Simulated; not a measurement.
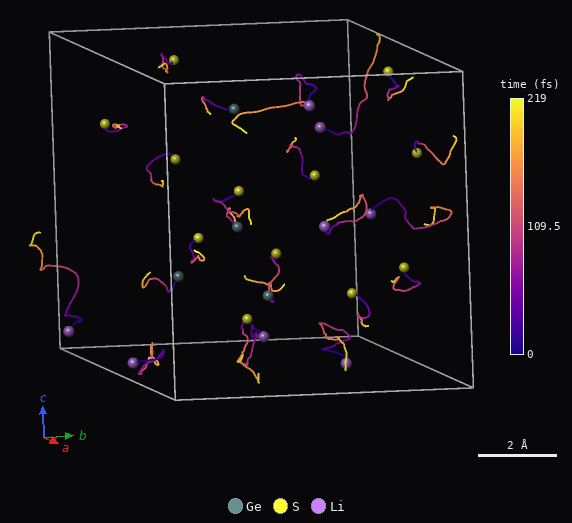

First-principles dynamics of an amorphous cell of composition Li₂GeS₃ (24 atoms in the cell), 219 fs long. Lines trace each atom's path, coloured by time; spheres stand at the starting positions. Seen slightly off an axis in the simulation cell.

The calculation used DFT PBE+D3(BJ), scalar-relativistic, plane waves, PAW. Run with plane-wave cutoff 420 eV; k-point mesh 1 × 1 × 1; Fermi-Dirac smearing 0.155 eV; volume 1.05 times that of the reference cell; set temperature 1800 K; time step 1.5 fs.

How do the atoms move?

Answer. In the second half of the run the atoms are, in the root-mean-square, this far from where they began (common drift taken out): Li 1.84 Å, S 0.93 Å, Ge 0.69 Å. Against the typical shortest distance between atoms in the first frame, about 2.4 Å these are large excursions, but over 219 fs one can't yet tell strong vibration from the start of diffusion. 4 of the 24 free atoms end more than three quarters of that spacing from the start. Bond changes: one S–S bond forms at about 78 fs.

Limits of the set-up: the periodic images lie only 8.1 Å apart, so the values are limited by the cell's size.

Cost: 7.7 min on 2 threads of Arm Neoverse V1, on a shared host, peak memory 0.69 GiB.
